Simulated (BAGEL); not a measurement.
# triplet C2H4N2Si: levels of theory compared

We compute a comparison of 4 runs (UHF/STO-3G, ROHF/6-31G*, UHF/6-31G*, ROHF/cc-pVDZ) of triplet C2H4N2Si. 

Program for the calculation: BAGEL 1.2.2.

1 further run of the same task is left out (set aside as unsound or not needed).

**1. The molecule**

C2H4N2Si has 9 atoms, charge 0, and is taken as a triplet. SMILES of the parent species: `C=N[SiH2]C#N`. The shape is that of a GFN2-xTB optimisation. This is one conformer, not always the lowest. That shape belongs to the parent species and isn't relaxed for this state.

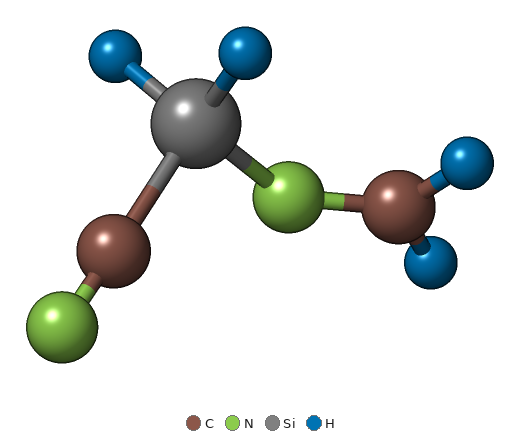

Viewed from a chosen angle; carbon brown, nitrogen green, silicon grey, hydrogen blue.

**2. The energy at UHF/STO-3G (density fitting with qzvpp-jkfit) (run 1)**

Input file input.json:

```json
{ "bagel" : [

{
  "title" : "molecule",
  "basis" : "sto-3g",
  "df_basis" : "qzvpp-jkfit",
  "angstrom" : true,
  "geometry" : [
    { "atom" : "C", "xyz" : [    1.347660,    0.824080,    0.994470 ] },
    { "atom" : "N", "xyz" : [    0.669680,    0.554920,   -0.015800 ] },
    { "atom" : "Si", "xyz" : [   -0.938530,    0.053400,   -0.349030 ] },
    { "atom" : "C", "xyz" : [   -0.643660,   -1.575130,   -1.217140 ] },
    { "atom" : "N", "xyz" : [   -0.496650,   -2.579230,   -1.746650 ] },
    { "atom" : "H", "xyz" : [    0.982050,    0.783810,    2.024350 ] },
    { "atom" : "H", "xyz" : [    2.384800,    1.127050,    0.872380 ] },
    { "atom" : "H", "xyz" : [   -1.877610,   -0.228690,    0.743450 ] },
    { "atom" : "H", "xyz" : [   -1.427720,    1.039790,   -1.306010 ] }
  ]
},
{ "title" : "uhf", "nopen" : 2 },
{ "title" : "print", "file" : "orbitals.molden", "orbitals" : true }

]}
```

Launch:

```
BAGEL_NUM_THREADS=1 BAGEL input.json > input.out
```

The log of the run:

```text
* using 1 threads per process

  ===============================================================
  ===============================================================

  *** Geometry ***

  { "atom" : "C", "xyz" : [      2.546708,      1.557286,      1.879276 ] },
  { "atom" : "N", "xyz" : [      1.265512,      1.048647,     -0.029858 ] },
  { "atom" : "Si", "xyz" : [     -1.773565,      0.100911,     -0.659571 ] },
  { "atom" : "C", "xyz" : [     -1.216341,     -2.976564,     -2.300061 ] },
  { "atom" : "N", "xyz" : [     -0.938532,     -4.874038,     -3.300690 ] },
  { "atom" : "H", "xyz" : [      1.855806,      1.481186,      3.825467 ] },
  { "atom" : "H", "xyz" : [      4.506619,      2.129816,      1.648559 ] },
  { "atom" : "H", "xyz" : [     -3.548169,     -0.432161,      1.404917 ] },
  { "atom" : "H", "xyz" : [     -2.698000,      1.964918,     -2.468001 ] },

  Number of auxiliary basis functions:      504

  Since a DF basis is specified, we compute 2- and 3-index integrals:
    o Being stored without compression. Storage requirement is 0.004 GB

  Number of basis functions:       33
  Number of electrons      :       44

    * METHOD: MOLECULE                             0.10

  *** Open-shell HF ***

  === Nuclear Repulsion ===
   185.8532080438

      * DIIS with orbital gradients will be used.

  === UHF iteration (sto-3g) ===
      0       -469.91244711          0.04363314           0.02
      1       -469.99426382          0.03723664           0.02
      2       -470.01797057          0.03349824           0.02
      3       -470.07872891          0.00242598           0.02
      4       -470.08074042          0.00071931           0.02
      5       -470.08099657          0.00033440           0.02
[... 25 lines of this table left out ...]
     31       -470.08109879          0.00000001           0.02
     32       -470.08109879          0.00000000           0.02
    * SCF iteration converged.

    * S^2 (UHF) is 2.0113

    * Permanent dipole moment:
           (    0.737413,    -1.057235,    -0.646755) a.u.

    * METHOD: UHF                                  0.77

    * METHOD: PRINT                                0.00

  ===============================================================
```

Run time: 1 s. Hardware: 1 thread of AMD EPYC 9R45 (Zen 5), shared host.

**3. A single-point energy at ROHF/6-31G(d) (density fitting with qzvpp-jkfit, spherical functions) (run 2)**

Input file hf.json:

```json
{ "bagel" : [

{
  "title" : "molecule",
  "basis" : "6-31gs.json",
  "df_basis" : "qzvpp-jkfit",
  "angstrom" : true,
  "geometry" : [
    { "atom" : "C", "xyz" : [    1.347660,    0.824080,    0.994470 ] },
    { "atom" : "N", "xyz" : [    0.669680,    0.554920,   -0.015800 ] },
    { "atom" : "Si", "xyz" : [   -0.938530,    0.053400,   -0.349030 ] },
    { "atom" : "C", "xyz" : [   -0.643660,   -1.575130,   -1.217140 ] },
    { "atom" : "N", "xyz" : [   -0.496650,   -2.579230,   -1.746650 ] },
    { "atom" : "H", "xyz" : [    0.982050,    0.783810,    2.024350 ] },
    { "atom" : "H", "xyz" : [    2.384800,    1.127050,    0.872380 ] },
    { "atom" : "H", "xyz" : [   -1.877610,   -0.228690,    0.743450 ] },
    { "atom" : "H", "xyz" : [   -1.427720,    1.039790,   -1.306010 ] }
  ]
},
{
  "title" : "rohf",
  "charge" : 0,
  "nopen" : 2
},
{
  "title" : "print",
  "file" : "orbitals.molden",
  "orbitals" : true
}

]}
```

The basis set 6-31G* is read from a file made from the Basis Set Exchange's data (not shown).

Launch:

```
BAGEL_NUM_THREADS=1 BAGEL hf.json > hf.out
```

The log of the run:

```text
* using 1 threads per process

  ===============================================================
  ===============================================================

  *** Geometry ***

  { "atom" : "C", "xyz" : [      2.546708,      1.557286,      1.879276 ] },
  { "atom" : "N", "xyz" : [      1.265512,      1.048647,     -0.029858 ] },
  { "atom" : "Si", "xyz" : [     -1.773565,      0.100911,     -0.659571 ] },
  { "atom" : "C", "xyz" : [     -1.216341,     -2.976564,     -2.300061 ] },
  { "atom" : "N", "xyz" : [     -0.938532,     -4.874038,     -3.300690 ] },
  { "atom" : "H", "xyz" : [      1.855806,      1.481186,      3.825467 ] },
  { "atom" : "H", "xyz" : [      4.506619,      2.129816,      1.648559 ] },
  { "atom" : "H", "xyz" : [     -3.548169,     -0.432161,      1.404917 ] },
  { "atom" : "H", "xyz" : [     -2.698000,      1.964918,     -2.468001 ] },

  Number of auxiliary basis functions:      504

  Since a DF basis is specified, we compute 2- and 3-index integrals:
    o Being stored without compression. Storage requirement is 0.027 GB

  Number of basis functions:       82
  Number of electrons      :       44

    * METHOD: MOLECULE                             0.15

  *** Open-shell HF ***

  === Nuclear Repulsion ===
   185.8532080438

      * DIIS with orbital gradients will be used.

  === ROHF iteration (6-31gs.json) ===
      0       -475.40696114          0.04707999           0.07
      1       -475.57981927          0.03811990           0.07
      2       -475.63524342          0.03241781           0.07
      3       -475.74723154          0.00338378           0.07
      4       -475.75052770          0.00171684           0.07
      5       -475.75210122          0.00076589           0.07
[... 21 lines of this table left out ...]
     27       -475.75287711          0.00000001           0.07
     28       -475.75287711          0.00000001           0.07
    * SCF iteration converged.

    * S^2 (ROHF) is 2.0000

    * Permanent dipole moment:
           (    0.412009,    -1.255328,    -0.938811) a.u.

    * METHOD: ROHF                                 2.14

    * METHOD: PRINT                                0.01

  ===============================================================
```

It took 2.5 s on 1 thread of AMD EPYC 9R45 (Zen 5), shared host; peak memory 0.12 GiB.

Run 3 isn't shown in full; the table further down has it.

**4. The energy at ROHF/cc-pVDZ (density fitting with qzvpp-jkfit) (run 4)**

Input file input.json:

```json
{ "bagel": [

{
  "title": "molecule",
  "basis": "cc-pvdz.json",
  "df_basis": "qzvpp-jkfit",
  "angstrom": "true",
  "geometry": [
    { "atom": "C", "xyz": [    1.347660,    0.824080,    0.994470 ] },
    { "atom": "N", "xyz": [    0.669680,    0.554920,   -0.015800 ] },
    { "atom": "Si", "xyz": [   -0.938530,    0.053400,   -0.349030 ] },
    { "atom": "C", "xyz": [   -0.643660,   -1.575130,   -1.217140 ] },
    { "atom": "N", "xyz": [   -0.496650,   -2.579230,   -1.746650 ] },
    { "atom": "H", "xyz": [    0.982050,    0.783810,    2.024350 ] },
    { "atom": "H", "xyz": [    2.384800,    1.127050,    0.872380 ] },
    { "atom": "H", "xyz": [   -1.877610,   -0.228690,    0.743450 ] },
    { "atom": "H", "xyz": [   -1.427720,    1.039790,   -1.306010 ] }
  ]
},
{
  "title": "rohf",
  "charge": 0,
  "nopen": 2
},
{
  "title": "print",
  "file": "orbitals.molden",
  "orbitals": "true"
}

]}
```

The basis set cc-pVDZ is read from a file made from the Basis Set Exchange's data (not shown).

Launch:

```
BAGEL_NUM_THREADS=1 BAGEL input.json > input.out
```

The log of the run:

```text
* using 1 threads per process

  ===============================================================
  ===============================================================

  *** Geometry ***

  { "atom" : "C", "xyz" : [      2.546708,      1.557286,      1.879276 ] },
  { "atom" : "N", "xyz" : [      1.265512,      1.048647,     -0.029858 ] },
  { "atom" : "Si", "xyz" : [     -1.773565,      0.100911,     -0.659571 ] },
  { "atom" : "C", "xyz" : [     -1.216341,     -2.976564,     -2.300061 ] },
  { "atom" : "N", "xyz" : [     -0.938532,     -4.874038,     -3.300690 ] },
  { "atom" : "H", "xyz" : [      1.855806,      1.481186,      3.825467 ] },
  { "atom" : "H", "xyz" : [      4.506619,      2.129816,      1.648559 ] },
  { "atom" : "H", "xyz" : [     -3.548169,     -0.432161,      1.404917 ] },
  { "atom" : "H", "xyz" : [     -2.698000,      1.964918,     -2.468001 ] },

  Number of auxiliary basis functions:      504

  Since a DF basis is specified, we compute 2- and 3-index integrals:
    o Being stored without compression. Storage requirement is 0.036 GB

  Number of basis functions:       94
  Number of electrons      :       44

    * METHOD: MOLECULE                             0.15

  *** Open-shell HF ***

  === Nuclear Repulsion ===
   185.8532080438

      * DIIS with orbital gradients will be used.

  === ROHF iteration (cc-pvdz.json) ===
      0       -475.51509482          0.03015589           0.08
      1       -475.67082083          0.02328790           0.08
      2       -475.71413105          0.01818092           0.08
      3       -475.77453056          0.00294266           0.08
      4       -475.77816125          0.00159166           0.08
      5       -475.77994520          0.00067630           0.08
[... 19 lines of this table left out ...]
     25       -475.78074848          0.00000001           0.08
     26       -475.78074848          0.00000001           0.08
    * SCF iteration converged.

    * S^2 (ROHF) is 2.0000

    * Permanent dipole moment:
           (    0.405775,    -1.230208,    -0.879269) a.u.

    * METHOD: ROHF                                 2.37

    * METHOD: PRINT                                0.01

  ===============================================================
```

It took 2.7 s on 1 thread of AMD EPYC 9R45 (Zen 5), shared host; peak memory 0.14 GiB.

**5. All runs side by side**

| run | level | energy (Eh) | dipole moment (D) | ⟨S²⟩ | wall time |
| --- | --- | --- | --- | --- | --- |
| 1 | UHF/STO-3G (density fitting with qzvpp-jkfit) | -470.081099 | 3.67 | 2.011 | 1 s |
| 2 | ROHF/6-31G* (density fitting with qzvpp-jkfit, spherical functions) | -475.752877 | 4.12 | 2.000 | 2.5 s |
| 3 | UHF/6-31G* (density fitting with qzvpp-jkfit, spherical functions) | -475.760635 | 4.10 | 2.016 | 2.6 s |
| 4 | ROHF/cc-pVDZ (density fitting with qzvpp-jkfit) | -475.780748 | 3.98 | 2.000 | 2.7 s |

**6. Results**

```
            quantity          value
 run 4: total energy  -475.78075 Eh
run 4: dipole moment         3.98 D
         run 4: ⟨S²⟩          2.000
```

In words: The dipole moment (its size) runs from 3.67 D (UHF/STO-3G) to 4.12 D (ROHF/6-31G*). The two ends differ in method and basis. In run 1 the basis is minimal, so the values are rough. All runs together took 8.8 s, the longest 2.7 s.
